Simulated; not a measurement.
**CHBF₂O with the probe Li+: a probe moved round a molecule**

How does the energy of CHBF₂O (SMILES O=CB(F)F) with the probe Li+ change over two coordinates at once? A grid of runs gives the map.

The runs use an electronic-structure code; RKS r2SCAN0-D4/def2-SVP.

## (1) Where the work starts

SMILES `O=CB(F)F`, 6 atoms, charge 0, spin multiplicity 1.

Atoms are counted from 1 here; the program's logs count them from 0.

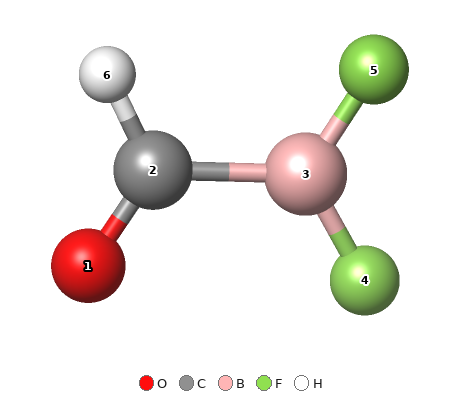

As it starts; oxygen red, carbon grey, boron pink, fluorine green, hydrogen white; atoms are numbered from 1 in the order of the file.

Coordinates:

```mol
CHBF2O
  3D, bonds by distance, orders not assigned

  6  5  0  0  0  0  0  0  0  0999 V2000
   -0.1768   -1.0019    1.4895 O   0  0
   -0.0086    0.0101    0.8290 C   0  0
    0.0208   -0.0251   -0.7849 B   0  0
   -0.2010   -1.1464   -1.4458 F   0  0
    0.2708    1.0827   -1.4722 F   0  0
    0.1369    1.0166    1.3381 H   0  0
  1  2  8  0
  2  3  8  0
  2  6  8  0
  3  4  8  0
  3  5  8  0
M  END
```

This geometry comes from a loose relaxation at PBE in a small basis, which is not shown.

## (2) Relaxing the molecule

Contents of input.yaml:

```yaml
crystal:
  periodic: [false, false, false]
  atoms:
    - { symbol: O, position_ang: [-0.176808, -1.001879, 1.489522] }
    - { symbol: C, position_ang: [-0.008611, 0.01012, 0.828977] }
    - { symbol: B, position_ang: [0.020756, -0.025095, -0.784869] }
    - { symbol: F, position_ang: [-0.200984, -1.146449, -1.445826] }
    - { symbol: F, position_ang: [0.270806, 1.082682, -1.472166] }
    - { symbol: H, position_ang: [0.136941, 1.016622, 1.338063] }
basis:
  gaussian: { orbitals: def2-SVP }
hamiltonian:
  xc: { name: r2SCAN0 }
  dispersion: d4
output:
  forces: true
relax:
  f_tol: 0.003
  max_steps: 120
```

Command:

```
> dft run input.yaml --threads 1 --pin off --max-ram 2560MiB --backend cpu --events-out ev --progress --plain --runs-dir out
```

The program printed:

```text
Warning: RAYON_NUM_THREADS=1 ignored (pool sized by the plan → 1); use --threads N
The last accepted step is kept in <dir> (removed where the run ends without a failure and the disk answers)
Engine: dft, aarch64-unknown-linux-gnu
Functional definition: r2SCAN0
  parameter a = 0.25
  parameter k0 = 0.174
  parameter k1 = 0.065
  parameter a1 = 4.9479
  exchange = (1 - a)*r2scan_x(k0 = k0, k1 = k1, a1 = a1) + a*exact_x
  correlation = r2scan_c
805 factors; integrals over basis functions are off by at most 4.1e-4 eV
mean field evaluation 1: about -9196.7805 eV, gradient 4.3e1 eV
mean field evaluation 2: about -9191.5935 eV, gradient 6.9e1 eV
mean field evaluation 4: about -9199.8803 eV, gradient 2.8e0 eV
mean field evaluation 8: about -9199.9541 eV, gradient 3.7e-2 eV
mean field evaluation 16: about -9199.9541 eV, gradient 3.1e-5 eV
mean field -9199.95410594 eV, -338.0920774405 hartree, gradient 3.1e-5 eV, S^2 0.000000; 0 other end points of the search recorded, 0 dependent functions left out
the calculation of the forces begins
reference -9199.95411156 eV, -338.0920776471 hartree; 19, 19 occupied and 56, 56 virtual orbitals, 805 factors
relax step   1: F+E_penalty+E_count = -9199.97793189 eV  Δ(F+E_penalty+E_count) = +0.000e0 eV  max|allowed force component| = 1.380e0 eV/Å  Δτ_max = 0.0000 Å  (27 SCF iters, accepted)
these checks for a lower state are left out or cut short: starts, cluster_reference, orbital_swaps, neighbouring_geometries, increment
805 factors; integrals over basis functions are off by at most 4.0e-4 eV
mean field -9199.99156431 eV, -338.0934540100 hartree, gradient 1.9e-5 eV, S^2 0.000000; 0 other end points of the search recorded, 0 dependent functions left out
the calculation of the forces begins
reference -9199.99156993 eV, -338.0934542166 hartree; 19, 19 occupied and 56, 56 virtual orbitals, 805 factors
relax step   2: F+E_penalty+E_count = -9200.01543524 eV  Δ(F+E_penalty+E_count) = -3.750e-2 eV  max|allowed force component| = 2.933e-1 eV/Å  Δτ_max = 0.0237 Å  (33 SCF iters, accepted)
these checks for a lower state are left out or cut short: starts, cluster_reference, orbital_swaps, neighbouring_geometries, increment
805 factors; integrals over basis functions are off by at most 3.9e-4 eV
mean field -9199.99429421 eV, -338.0935543323 hartree, gradient 1.8e-5 eV, S^2 0.000000; 0 other end points of the search recorded, 0 dependent functions left out
the calculation of the forces begins
reference -9199.99429984 eV, -338.0935545390 hartree; 19, 19 occupied and 56, 56 virtual orbitals, 805 factors
relax step   3: F+E_penalty+E_count = -9200.01817931 eV  Δ(F+E_penalty+E_count) = -2.744e-3 eV  max|allowed force component| = 2.787e-2 eV/Å  Δτ_max = 0.0092 Å  (33 SCF iters, accepted)
these checks for a lower state are left out or cut short: starts, cluster_reference, orbital_swaps, neighbouring_geometries, increment
805 factors; integrals over basis functions are off by at most 3.9e-4 eV
mean field evaluation 32: about -9199.9942 eV, gradient 2.2e-1 eV
mean field -9199.99436132 eV, -338.0935567983 hartree, gradient 2.0e-5 eV, S^2 0.000000; 0 other end points of the search recorded, 0 dependent functions left out
the calculation of the forces begins
reference -9199.99436694 eV, -338.0935570050 hartree; 19, 19 occupied and 56, 56 virtual orbitals, 805 factors
relax step   4: F+E_penalty+E_count = -9200.01824724 eV  Δ(F+E_penalty+E_count) = -6.793e-5 eV  max|allowed force component| = 1.068e-2 eV/Å  Δτ_max = 0.0024 Å  (26 SCF iters, accepted)
these checks for a lower state are left out or cut short: starts, cluster_reference, orbital_swaps, neighbouring_geometries, increment
805 factors; integrals over basis functions are off by at most 3.9e-4 eV
mean field -9199.99439866 eV, -338.0935581706 hartree, gradient 1.8e-5 eV, S^2 0.000000; 0 other end points of the search recorded, 0 dependent functions left out
the calculation of the forces begins
reference -9199.99440428 eV, -338.0935583772 hartree; 19, 19 occupied and 56, 56 virtual orbitals, 805 factors
relax step   5: F+E_penalty+E_count = -9200.01828674 eV  Δ(F+E_penalty+E_count) = -3.950e-5 eV  max|allowed force component| = 3.460e-2 eV/Å  Δτ_max = 0.0087 Å  (33 SCF iters, accepted)
these checks for a lower state are left out or cut short: starts, cluster_reference, orbital_swaps, neighbouring_geometries, increment
805 factors; integrals over basis functions are off by at most 3.9e-4 eV
mean field -9199.99450709 eV, -338.0935621552 hartree, gradient 1.9e-5 eV, S^2 0.000000; 0 other end points of the search recorded, 0 dependent functions left out
the calculation of the forces begins
reference -9199.99451271 eV, -338.0935623618 hartree; 19, 19 occupied and 56, 56 virtual orbitals, 805 factors
relax step   6: F+E_penalty+E_count = -9200.01839446 eV  Δ(F+E_penalty+E_count) = -1.077e-4 eV  max|allowed force component| = 3.311e-3 eV/Å  Δτ_max = 0.0106 Å  (33 SCF iters, accepted)
these checks for a lower state are left out or cut short: starts, cluster_reference, orbital_swaps, neighbouring_geometries, increment
805 factors; integrals over basis functions are off by at most 3.9e-4 eV
mean field -9199.99451854 eV, -338.0935625762 hartree, gradient 7.2e-6 eV, S^2 0.000000; 0 other end points of the search recorded, 0 dependent functions left out
the calculation of the forces begins
reference -9199.99452416 eV, -338.0935627828 hartree; 19, 19 occupied and 56, 56 virtual orbitals, 805 factors
relax step   7: F+E_penalty+E_count = -9200.01840579 eV  Δ(F+E_penalty+E_count) = -1.134e-5 eV  max|allowed force component| = 8.212e-4 eV/Å  Δτ_max = 0.0043 Å  (26 SCF iters, accepted)
these checks for a lower state are left out or cut short: starts, cluster_reference, orbital_swaps, neighbouring_geometries, increment
805 factors; integrals over basis functions are off by at most 4.0e-4 eV
mean field -9199.99451998 eV, -338.0935626291 hartree, gradient 2.5e-5 eV, S^2 0.000000; 0 other end points of the search recorded, 0 dependent functions left out
the calculation of the forces begins
reference -9199.99452560 eV, -338.0935628357 hartree; 19, 19 occupied and 56, 56 virtual orbitals, 805 factors
relax step   8: F+E_penalty+E_count = -9200.01840717 eV  Δ(F+E_penalty+E_count) = -1.375e-6 eV  max|allowed force component| = 4.740e-3 eV/Å  Δτ_max = 0.0041 Å  (25 SCF iters, accepted)
these checks for a lower state are left out or cut short: starts, cluster_reference, orbital_swaps, neighbouring_geometries, increment
805 factors; integrals over basis functions are off by at most 4.0e-4 eV
mean field evaluation 64: about -9199.9945 eV, gradient 5.5e-2 eV
mean field -9199.99452078 eV, -338.0935626583 hartree, gradient 1.1e-5 eV, S^2 0.000000; 0 other end points of the search recorded, 0 dependent functions left out
the calculation of the forces begins
reference -9199.99452640 eV, -338.0935628649 hartree; 19, 19 occupied and 56, 56 virtual orbitals, 805 factors
relax step   9: F+E_penalty+E_count = -9200.01840797 eV  Δ(F+E_penalty+E_count) = -8.030e-7 eV  max|allowed force component| = 2.621e-3 eV/Å  Δτ_max = 0.0006 Å  (23 SCF iters, accepted)
805 factors; integrals over basis functions are off by at most 4.0e-4 eV
mean field -9199.99452078 eV, -338.0935626583 hartree, gradient 1.1e-5 eV, S^2 0.000000; 1 other end points of the search recorded, 0 dependent functions left out
the calculation of the forces begins
reference -9199.99452640 eV, -338.0935628649 hartree; 19, 19 occupied and 56, 56 virtual orbitals, 805 factors
Total energy: -9200.01841359 eV, -338.0944407031 hartree
Atom 0 at    -0.205588    -0.982339     1.462707 Å, force     0.000180     0.000288    -0.000658 eV/Å
Atom 1 at    -0.006057     0.014927     0.821248 Å, force    -0.000884    -0.000125     0.001252 eV/Å
Atom 2 at     0.021036    -0.023524    -0.780752 Å, force     0.002621     0.000003    -0.000258 eV/Å
Atom 3 at    -0.171944    -1.140864    -1.421908 Å, force    -0.000931     0.000361    -0.000076 eV/Å
Atom 4 at     0.239218     1.073827    -1.461645 Å, force    -0.000924    -0.000496    -0.000136 eV/Å
Atom 5 at     0.165436     0.993974     1.334051 Å, force    -0.000063    -0.000030    -0.000124 eV/Å
Dipole moment:     0.066364     0.350026    -0.061747 e Å
```

Run time: 66 s. Hardware: 1 thread of Arm Neoverse N1, shared host; peak memory 0.17 GiB.

Step by step:

| step | energy from step 1 (eV) | largest force component (eV/Å) |
| --- | --- | --- |
| 1 | 0.0000 | 1.3799 |
| 2 | -0.0375 | 0.2933 |
| 3 | -0.0402 | 0.0279 |
| 4 | -0.0403 | 0.0107 |
| 5 | -0.0404 | 0.0346 |
| 6 | -0.0405 | 0.0033 |
| 7 | -0.0405 | 0.0008 |
| 8 | -0.0405 | 0.0047 |
| 9 | -0.0405 | 0.0026 |

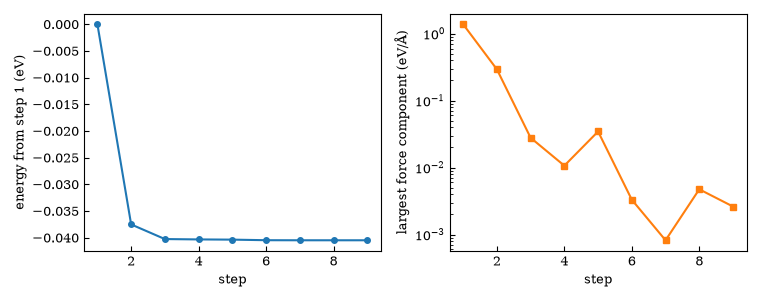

Energy and largest force along the relaxation.

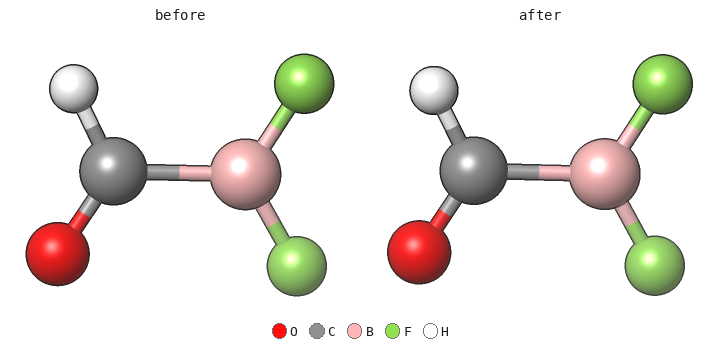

The geometry before (left) and after (right).

Close pairs (by a distance rule), those that changed most:

| bond | before (Å) | after (Å) | change (Å) |
| --- | --- | --- | --- |
| C2–H6 | 1.137 | 1.118 | -0.019 |
| B3–F4 | 1.320 | 1.303 | -0.018 |
| O1–C2 | 1.220 | 1.202 | -0.018 |
| B3–F5 | 1.327 | 1.310 | -0.018 |
| C2–B3 | 1.614 | 1.603 | -0.012 |

## (3) Reference: Li+ by itself, as typed

Contents of input.yaml:

```yaml
crystal:
  periodic: [false, false, false]
  atoms:
    - { symbol: Li, position_ang: [0.0, 0.0, 0.0] }
total_charge: 1
basis:
  gaussian: { orbitals: def2-SVP }
hamiltonian:
  xc: { name: r2SCAN0 }
```

Command:

```
> dft run input.yaml --threads 1 --pin off --max-ram 2560MiB --backend cpu --events-out ev --progress --plain --runs-dir out
```

The program printed:

```text
Warning: RAYON_NUM_THREADS=1 ignored (pool sized by the plan → 1); use --threads N
[... 8 set-up lines as earlier in the session ...]
37 factors; integrals over basis functions are off by at most 3.2e-5 eV
mean field evaluation 1: about -198.0007 eV, gradient 3.3e-2 eV
mean field evaluation 2: about -198.0007 eV, gradient 3.3e-2 eV
mean field evaluation 4: about -198.0007 eV, gradient 1.7e-6 eV
mean field -198.00068106 eV, -7.2763908194 hartree, gradient 2.0e-6 eV, S^2 0.000000; 0 other end points of the search recorded, 0 dependent functions left out
reference -198.00068613 eV, -7.2763910057 hartree; 1, 1 occupied and 8, 8 virtual orbitals, 37 factors
Total energy: -198.00068613 eV, -7.2763910057 hartree
```

It took 0.68 s on 1 thread of Arm Neoverse N1, shared host; peak memory 0.065 GiB.

## (4) The grid

The probe is moved over the molecule's main plane (x and y are the axes of that plane, centred on the molecule).

First coordinate, x of the probe's Li atom: 19 values from −5.4 Å. Second coordinate, y of the probe's Li atom: 17 values from −4.8 Å.

Nothing else is relaxed (molecule and probe rigid). Energies count from molecule and probe far apart, each relaxed in its own basis (no counterpoise correction). Points are written as (first, second).

The probe Li+ moves over a plane: the molecule's main plane. The molecule is turned into the frame of its main axes, as the inputs below show.

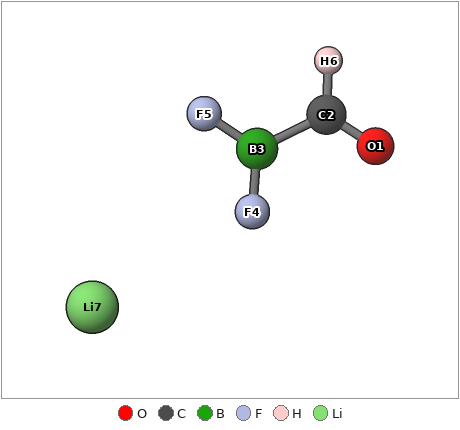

The geometry at (−4.2 Å, −3.0 Å).

Below, 2 of the grid's runs; all are launched alike.

## (5) Point (−4.2 Å, −3.0 Å)

Contents of input.yaml:

```yaml
crystal:
  periodic: [false, false, false]
  atoms:
    - { symbol: O, position_ang: [1.90626, -0.12766, 0.000301] }
    - { symbol: C, position_ang: [0.947612, 0.59816, -0.000417] }
    - { symbol: B, position_ang: [-0.540513, 0.003096, 0.000111] }
    - { symbol: F, position_ang: [-0.741445, -1.283914, -0.000136] }
    - { symbol: F, position_ang: [-1.571915, 0.810318, 0.00014] }
    - { symbol: H, position_ang: [1.077627, 1.709018, -0.001513] }
    - { symbol: Li, position_ang: [-4.2, -3.0, 0.0] }
total_charge: 1
basis:
  gaussian: { orbitals: def2-SVP }
hamiltonian:
  xc: { name: r2SCAN0 }
  dispersion: d4
output:
  forces: true
```

Command:

```
> dft run input.yaml --threads 1 --pin off --max-ram 2560MiB --backend cpu --events-out ev --progress --plain --runs-dir out
```

The program printed:

```text
Warning: RAYON_NUM_THREADS=1 ignored (pool sized by the plan → 1); use --threads N
[... 8 set-up lines as earlier in the session ...]
850 factors; integrals over basis functions are off by at most 1.2e-3 eV
mean field evaluation 1: about -9388.8403 eV, gradient 7.5e1 eV
mean field evaluation 2: about -9379.4327 eV, gradient 1.0e2 eV
mean field evaluation 4: about -9397.8621 eV, gradient 5.3e0 eV
mean field evaluation 8: about -9398.1016 eV, gradient 3.4e-1 eV
mean field evaluation 16: about -9398.1018 eV, gradient 4.8e-5 eV
mean field -9398.10181962 eV, -345.3738716087 hartree, gradient 4.8e-5 eV, S^2 0.000000; 0 other end points of the search recorded, 0 dependent functions left out
the calculation of the forces begins
reference -9398.10183295 eV, -345.3738720988 hartree; 20, 20 occupied and 64, 64 virtual orbitals, 850 factors
Total energy: -9398.13634883 eV, -345.3751405337 hartree
Atom 0 at     1.906260    -0.127660     0.000301 Å, force    -0.161308    -0.065098    -0.000091 eV/Å
Atom 1 at     0.947612     0.598160    -0.000417 Å, force     0.116454     0.104012     0.000694 eV/Å
Atom 2 at    -0.540513     0.003096     0.000111 Å, force     0.623593     0.780990    -0.002482 eV/Å
Atom 3 at    -0.741445    -1.283914    -0.000136 Å, force    -0.416914    -0.555869     0.000923 eV/Å
Atom 4 at    -1.571915     0.810318     0.000140 Å, force    -0.202296    -0.220136     0.000806 eV/Å
Atom 5 at     1.077627     1.709018    -0.001513 Å, force    -0.049567    -0.073172     0.000158 eV/Å
Atom 6 at    -4.200000    -3.000000     0.000000 Å, force     0.090038     0.029274    -0.000007 eV/Å
Dipole moment:    -3.934014    -2.391219    -0.000116 e Å
```

Wall time 8.6 s (1 thread of Arm Neoverse N1, shared host); peak memory 0.17 GiB.

Energy on the map's scale: −0.12 eV.

## (6) Grid point (3.6 Å, −0.6 Å)

input.yaml: that of step 5 with these lines changed.

```diff
@@ -9,3 +9,3 @@
     - { symbol: H, position_ang: [1.077627, 1.709018, -0.001513] }
-    - { symbol: Li, position_ang: [-4.2, -3.0, 0.0] }
+    - { symbol: Li, position_ang: [3.6, -0.6, 0.0] }
 total_charge: 1
```

Command:

```
> dft run input.yaml --threads 1 --pin off --max-ram 2560MiB --backend cpu --events-out ev --progress --plain --runs-dir out
```

The program printed:

```text
Warning: RAYON_NUM_THREADS=1 ignored (pool sized by the plan → 1); use --threads N
[... 8 set-up lines as earlier in the session ...]
849 factors; integrals over basis functions are off by at most 1.7e-3 eV
mean field evaluation 1: about -9389.7620 eV, gradient 7.8e1 eV
mean field evaluation 2: about -9378.9618 eV, gradient 1.1e2 eV
mean field evaluation 4: about -9399.2696 eV, gradient 4.8e0 eV
mean field evaluation 8: about -9399.5005 eV, gradient 3.4e-1 eV
mean field evaluation 16: about -9399.5007 eV, gradient 2.1e-5 eV
mean field -9399.50074287 eV, -345.4252810899 hartree, gradient 2.0e-5 eV, S^2 0.000000; 0 other end points of the search recorded, 0 dependent functions left out
the calculation of the forces begins
reference -9399.50075431 eV, -345.4252815104 hartree; 20, 20 occupied and 64, 64 virtual orbitals, 849 factors
Total energy: -9399.52950287 eV, -345.4263380006 hartree
Atom 0 at     1.906260    -0.127660     0.000301 Å, force     0.915575    -0.490599     0.000091 eV/Å
Atom 1 at     0.947612     0.598160    -0.000417 Å, force    -0.999942     1.151142    -0.000100 eV/Å
Atom 2 at    -0.540513     0.003096     0.000111 Å, force    -1.581235    -0.374866    -0.002110 eV/Å
Atom 3 at    -0.741445    -1.283914    -0.000136 Å, force     0.440410     0.349809     0.000891 eV/Å
Atom 4 at    -1.571915     0.810318     0.000140 Å, force     0.800270    -0.162958     0.000766 eV/Å
Atom 5 at     1.077627     1.709018    -0.001513 Å, force     0.089691    -0.262184     0.000232 eV/Å
Atom 6 at     3.600000    -0.600000     0.000000 Å, force     0.335231    -0.210344     0.000230 eV/Å
Dipole moment:     2.675546    -0.016123    -0.000244 e Å
```

It took 9.6 s on 1 thread of Arm Neoverse N1, shared host; peak memory 0.17 GiB.

On the map this point reads −1.51 eV.

## (7) All points together

255 points were computed, and 68 have no value (skipped by design, atoms too close, or no result). Energies in eV, from molecule and probe far apart, each relaxed in its own basis (no counterpoise correction); the table lists every other line.

```tsv
y of the probe's Li atom (Å) ↓, x of the probe's Li atom (Å) →	−5.4	−4.2	−3.0	−1.8	−0.6	0.6	1.8	3.0	4.2	5.4
4.8	0.02	0.03	0.03	0.06	0.10	0.11	0.09	0.06	0.03	0.01
3.6	0.00	−0.03	−0.09	−0.10	0.02	0.11	0.05	0.00	−0.03	−0.04
2.4	−0.04	−0.16	−0.45	−0.19	0.06	–	–	−0.24	−0.23	−0.15
1.2	−0.07	−0.29	–	–	–	–	–	−0.75	−0.72	−0.32
0.0	−0.08	−0.26	−0.26	–	–	–	–	–	−1.15	−0.45
−1.2	−0.06	−0.17	−0.43	–	–	–	–	–	−1.00	−0.43
−2.4	−0.05	−0.13	−0.39	−0.28	–	−1.01	−1.25	−1.04	−0.60	−0.32
−3.6	−0.05	−0.10	−0.23	−0.45	−0.60	−0.59	−0.55	−0.47	−0.33	−0.23
−4.8	−0.04	−0.07	−0.12	−0.19	−0.25	−0.27	−0.26	−0.24	−0.20	−0.16
```

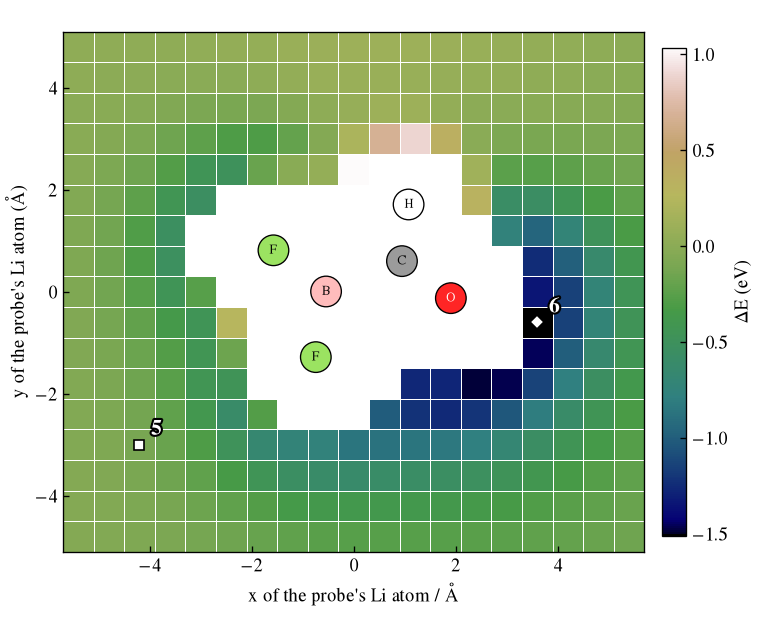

The map; numbers mark the steps of this session that print a point's run. Drawn: one coloured cell a grid point, labelled circles for the molecule's atoms, projected on the plane, blanks where no value was computed.

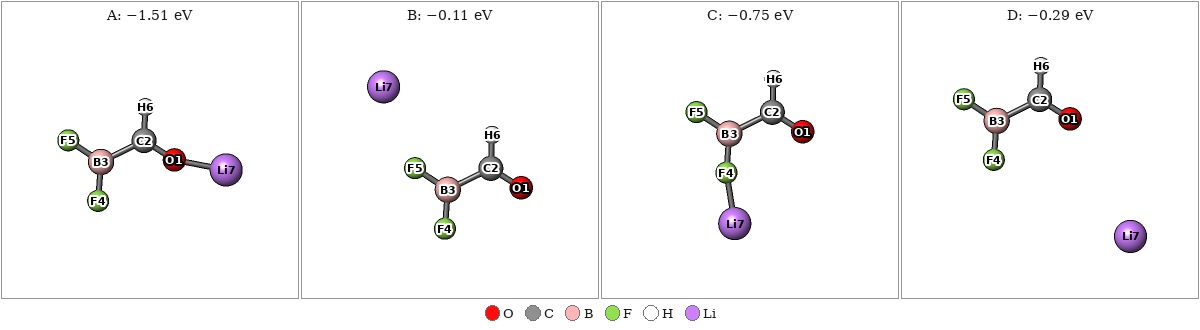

Structures on the grid, at one scale: A at (3.6 Å, −0.6 Å); B at (−2.4 Å, 3.6 Å); C at (−0.6 Å, −3.0 Å); D at (3.6 Å, −4.2 Å).

The charge on the probe (e) at each point:

| y of the probe's Li atom (Å) ↓, x of the probe's Li atom (Å) → | −5.4 | −4.2 | −3.0 | −1.8 | −0.6 | 0.6 | 1.8 | 3.0 | 4.2 | 5.4 |
| --- | --- | --- | --- | --- | --- | --- | --- | --- | --- | --- |
| 4.8 | 0.999 | 0.999 | 0.997 | 0.993 | 0.986 | 0.980 | 0.984 | 0.994 | 0.998 | 0.999 |
| 3.6 | 0.999 | 0.994 | 0.981 | 0.960 | 0.933 | 0.955 | 0.983 | 0.981 | 0.995 | 0.998 |
| 2.4 | 0.996 | 0.980 | 0.942 | 0.895 | 0.859 | – | – | 0.938 | 0.973 | 0.993 |
| 1.2 | 0.994 | 0.965 | – | – | – | – | – | 0.862 | 0.927 | 0.979 |
| 0.0 | 0.994 | 0.964 | 0.893 | – | – | – | – | – | 0.911 | 0.972 |
| −1.2 | 0.996 | 0.977 | 0.912 | – | – | – | – | – | 0.932 | 0.982 |
| −2.4 | 0.998 | 0.989 | 0.953 | 0.899 | – | 0.856 | 0.882 | 0.924 | 0.970 | 0.993 |
| −3.6 | 0.999 | 0.996 | 0.983 | 0.961 | 0.949 | 0.949 | 0.959 | 0.977 | 0.992 | 0.997 |
| −4.8 | 1.000 | 0.999 | 0.997 | 0.992 | 0.989 | 0.991 | 0.993 | 0.996 | 0.998 | 0.999 |

## (8) Summary of results

| quantity | value |
| --- | --- |
| lowest point | (3.6 Å, −0.6 Å) [nearest 1 O at 1.76 Å], −1.51 eV |
| highest computed point (blank points may lie higher) | (0.0 Å, 2.4 Å), 2.54 eV above the lowest |
| charge on the probe (e) | 0.835 at (1.2 Å, −1.8 Å) to 1.000 at (−5.4 Å, −4.8 Å); 0.888 at the lowest point |
| time for the whole task | 40 min on 1 thread, shared host |

In words: The lowest computed point is at (3.6 Å, −0.6 Å) [nearest 1 O at 1.76 Å], −1.51 eV from molecule and probe far apart, each relaxed in its own basis (no counterpoise correction). The grid is coarse, so the lowest point of the scanned range may lie between grid points; coordinates that were held can hide deeper minima. The highest computed point, (0.0 Å, 2.4 Å) [nearest 1 H at 1.28 Å], lies 2.54 eV above the lowest. Between some neighbouring points the energy changes steeply, from close contacts of the rigid frames or a change of state; the map doesn't tell which. No counterpoise correction was made, so wells between separate parts tend to come out somewhat too deep.
